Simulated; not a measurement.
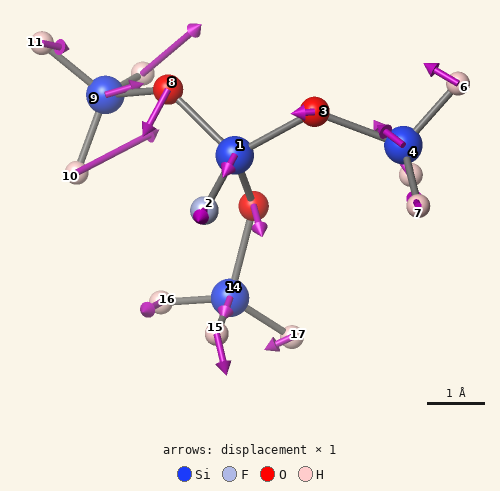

This is a relaxation of Si₄H₉O₃F. The starting structure is drawn; purple arrows show the displacements, at their true length. The two geometries are superimposed by the best rigid fit.

The picture is a ball-and-stick view, seen at a tilt.

The run prepares the start of a later molecular dynamics calculation, from a guessed geometry.

All numbers below come from RKS B3LYP-D4/STO-3G. Set-up: no spin polarisation; force threshold 0.02 eV/Å; at most 40 steps.

> Which element moves most?

Hydrogen: up to 1.99 Å, against 0.95 Å for oxygen.

> What did the optimiser do to the structure, and how much energy did it gain?

The atom that moves furthest after the best rigid fit is an H atom (1.99 Å). Largest moves by element: H 1.99 Å, O 0.95 Å, Si 0.73 Å, F 0.55 Å. Among the contacts that change: F–Si 1.590 → 1.625 Å, O–Si 1.680 → 1.697 Å, H–Si 1.460 → 1.445 Å, O–Si 1.680 → 1.670 Å. Bond angles that change, for instance: Si–O–Si 125.0° → 118.5°, Si–O–Si 125.0° → 119.6°, O–Si–O 109.5° → 104.4°. Among other motions, groups turn about O–Si by about 85°, O–Si by about 50°, O–Si by about 40°. After 37 accepted moves (39 points after the start) the energy has fallen by 0.286 eV. Largest force component: 2 eV/Å at the start, 0.014 eV/Å at the end. The line search rejected the trial steps at points 37, 38 of the run, counted from 0. Cost: 3.8 min on 1 thread of Arm Neoverse V2, with other jobs on the host, peak memory 0.2 GiB.

Limits of the set-up: STO-3G is a minimal basis, so the numbers are rough.
